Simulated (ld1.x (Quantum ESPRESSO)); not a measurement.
# Sm: generating and testing an RRKJ potential

Do these settings give a usable potential? It is generated, then checked for transferability, scattering, ghosts and hardness.

Program: ld1.x (Quantum ESPRESSO) 7.5. Reference atom: PBEsol, scalar-relativistic, spherical and spin-unpolarised. All values are calculated.

### 1 Settings

Typed settings, in words:

| Item | Value |
| --- | --- |
| element | samarium (Sm, Z = 62) |
| type | norm-conserving RRKJ (Kleinman–Bylander form) |
| frozen core | [Kr] 4d10 |
| valence charge | 16 |
| reference configuration | 4f6 5s2 5p6 5d0 6s1 6p0 (charge +1) |
| partial waves | 5p (bound): rc 2.20 bohr; 5d (bound, empty): rc 2.20 bohr; 4f (bound): rc 1.25 bohr; 5s (bound): rc 1.40 bohr |
| occupied shells without a wave | 6s |
| local potential | the s channel |
| core correction | not asked for |

### 2 Generating the potential

Contents of Sm.in:

```
 &input
   title='Sm', zed=62., rel=1, dft='PBESOL', iswitch=3,
   config='[Xe] 4f6 5d0 6s1 6p0',
   nld=4, rlderiv=2.40, eminld=-6.0, emaxld=5.0, deld=0.02
 /
 &inputp
   pseudotype=2, tm=.false., rho0=0.02, lloc=0,
   nlcc=.false.,
   file_pseudopw='Sm.UPF', file_wfcaegen='ae.wfc', file_wfcncgen='nc.wfc', file_beta='beta', file_chi='chi'
 /
4
5P  2  1   6.00   0.00  2.20  2.20  0.0
5D  3  2   0.00   0.00  2.20  2.20  0.0
4F  4  3   6.00   0.00  1.25  1.25  0.0
5S  1  0   2.00   0.00  1.40  1.40  0.0
 &test
   configts(1)='4f6 5s2 5p6 5d0 6s1 6p0'
 /
```

Run with:

```bash
$ ld1.x < Sm.in > Sm.out
```

Output in Sm.out (without the banner and most projector matrices):

```text
     Program LD1 v.7.5
     --------------------------- All-electron run ----------------------------

     Sm
     scalar relativistic calculation

     atomic number is 62.00
     dft =PBESOL   lsd =0 sic =0 latt =0  beta=0.20 tr2=1.0E-14
     Exchange-correlation= PBESOL
                           (   1   4  10   8   0   0   0)
     mesh =1259 r(mesh) =  99.27220 a.u. xmin = -7.00 dx = 0.01250
     1 Ry =  13.60569312 eV, c = 137.03599908

     n l     nl                  e(Ry)          e(Ha)          e(eV)
     1 0     1S 1( 2.00)     -3429.9121     -1714.9560    -46666.3310
     2 0     2S 1( 2.00)      -560.8778      -280.4389     -7631.1309
     2 1     2P 1( 6.00)      -500.4201      -250.2100     -6808.5619
     3 0     3S 1( 2.00)      -123.2171       -61.6085     -1676.4538
     3 1     3P 1( 6.00)      -104.3208       -52.1604     -1419.3565
     4 0     4S 1( 2.00)       -24.8247       -12.4123      -337.7569
     4 1     4P 1( 6.00)       -18.6150        -9.3075      -253.2694
     3 2     3D 1(10.00)       -78.7313       -39.3656     -1071.1934
     5 0     5S 1( 2.00)        -3.6364        -1.8182       -49.4761
     5 1     5P 1( 6.00)        -2.1613        -1.0807       -29.4061
     4 2     4D 1(10.00)        -9.9065        -4.9533      -134.7852
     4 3     4F 1( 6.00)        -0.6332        -0.3166        -8.6158
     5 2     5D 1( 0.00)        -0.5303        -0.2652        -7.2154
     6 0     6S 1( 1.00)        -0.6185        -0.3092        -8.4151
     6 1     6P 1( 0.00)        -0.3877        -0.1938        -5.2749

     final scf error:  4.6E-16 reached in  33 iterations

     Etot =  -20846.635297 Ry,  -10423.317649 Ha, -283632.922500 eV

     Ekin =   22283.790231 Ry,   11141.895115 Ha,  303186.411495 eV
     Encl =  -50731.636115 Ry,  -25365.818057 Ha, -690239.072606 eV
     Eh   =    8064.048122 Ry,    4032.024061 Ha,  109716.964082 eV
     Exc  =    -462.837535 Ry,    -231.418768 Ha,   -6297.225471 eV

     normalization and overlap integrals

     s(1S/1S) =  1.000000  <r> =   0.0227  <r2> =    0.0007  r(max) =   0.0144
     s(2S/2S) =  1.000000  <r> =   0.0970  <r2> =    0.0111  r(max) =   0.0819
     s(2P/2P) =  1.000000  <r> =   0.0855  <r2> =    0.0089  r(max) =   0.0662
     s(3S/3S) =  1.000000  <r> =   0.2550  <r2> =    0.0743  r(max) =   0.2341
     s(3P/3P) =  1.000000  <r> =   0.2534  <r2> =    0.0744  r(max) =   0.2283
     s(4S/4S) =  1.000000  <r> =   0.5793  <r2> =    0.3788  r(max) =   0.5408
     s(4P/4P) =  1.000000  <r> =   0.6134  <r2> =    0.4280  r(max) =   0.5615
     s(3D/3D) =  1.000000  <r> =   0.2310  <r2> =    0.0628  r(max) =   0.1869
     s(5S/5S) =  1.000000  <r> =   1.4090  <r2> =    2.2346  r(max) =   1.2654
     s(5P/5P) =  1.000000  <r> =   1.6562  <r2> =    3.1182  r(max) =   1.4339
     s(4D/4D) =  1.000000  <r> =   0.6710  <r2> =    0.5227  r(max) =   0.5903
     s(4F/4F) =  1.000000  <r> =   1.0059  <r2> =    1.3979  r(max) =   0.6129
     s(5D/5D) =  1.000000  <r> =   2.8209  <r2> =    9.5257  r(max) =   2.0862
     s(6S/6S) =  1.000000  <r> =   3.8971  <r2> =   17.0616  r(max) =   3.4396
     s(6P/6P) =  1.000000  <r> =   4.9707  <r2> =   27.7806  r(max) =   4.3617

     ------------------------ End of All-electron run ------------------------

     --------------------- Generating NC pseudopotential ---------------------

      Generating local pot.: lloc=0, matching radius rcloc =   1.4000

      Wfc   5P  rcut= 2.221  Estimated cut-off energy=       36.83 Ry
      This function has    0 nodes for 0 < r <    2.221

      Wfc   5D  rcut= 2.221  Estimated cut-off energy=       46.67 Ry
      This function has    0 nodes for 0 < r <    2.221

      Wfc   4F  rcut= 1.250  Estimated cut-off energy=      189.47 Ry
      This function has    0 nodes for 0 < r <    1.250

     ------------------- End of pseudopotential generation -------------------

     [... the all-electron block is printed once more ...]


     Computing logarithmic derivative in   2.40882
     Message from routine compute phi:
     negative determinant

      ld=  -0.220071 f2ae  0.099907 faenor  0.617419
     Message from routine run_pseudo:
     Warning: convergence not achieved
     Computing logarithmic derivative in   2.40882
     Computing the partial wave expansion
       no projector for channel:   0
     R is outside the sphere for l=    1 j= 0.00
     R is outside the sphere for l=    2 j= 0.00
     R is outside the sphere for l=    3 j= 0.00

     ---------------------- Testing the pseudopotential ----------------------

     Sm
     scalar relativistic calculation

     atomic number is 62.00   valence charge is 16.00
     dft =PBESOL   lsd =0 sic =0 latt =0  beta=0.20 tr2=1.0E-14
     mesh =1259 r(mesh) =  99.27220 xmin = -7.00 dx = 0.01250

     n l     nl             e AE (Ry)        e PS (Ry)    De AE-PS (Ry)
     4 3     4F   1( 6.00)       -0.63325       -0.63324       -0.00000
     1 0     5S   1( 2.00)       -3.63642       -3.63646        0.00003
     2 1     5P   1( 6.00)       -2.16131       -2.16131        0.00000
     3 2     5D   1( 0.00)       -0.53032       -0.53032       -0.00000
     2 0     6S   1( 1.00)       -0.61850       -0.62208        0.00358
     3 1     6P   1( 0.00)       -0.38770       -0.38913        0.00143

     eps = 3.4E-11  iter =201

     Etot =  -20846.635297 Ry,  -10423.317649 Ha, -283632.922500 eV
     Etotps =  -158.215629 Ry,     -79.107814 Ha,   -2152.633291 eV

     Ekin =     152.590173 Ry,      76.295086 Ha,    2076.095066 eV
     Encl =    -305.848305 Ry,    -152.924152 Ha,   -4161.278176 eV
     Ehrt =     138.982424 Ry,      69.491212 Ha,    1890.952214 eV
     Ecxc =     -17.671599 Ry,      -8.835800 Ha,    -240.434353 eV
     Epseu=    -126.268322 Ry,     -63.134161 Ha,   -1717.968042 eV

     ---------------------- End of pseudopotential test ----------------------
```

Wall time 5 s (1 thread of Neoverse-V1, shared host). This counts the later configuration tests of the new file too.

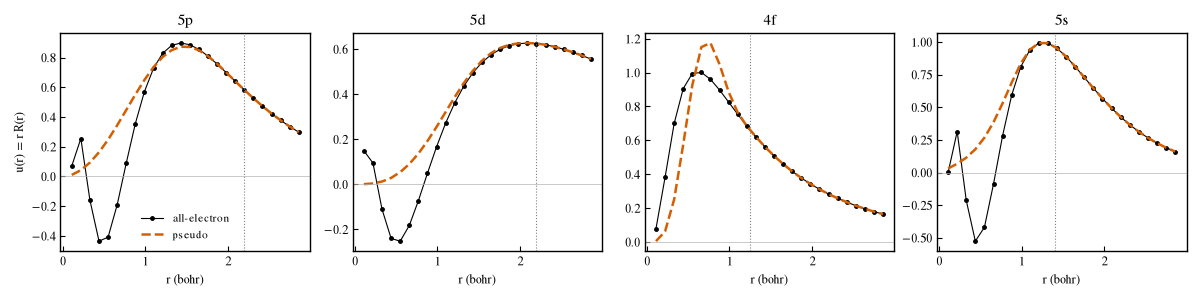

All-electron and pseudo partial waves (5p, 5d, 4f, 5s), with the matching radii dotted. The curves join 26 sampled radii, too few to resolve the innermost nodes.

[end of part 1 of 2]
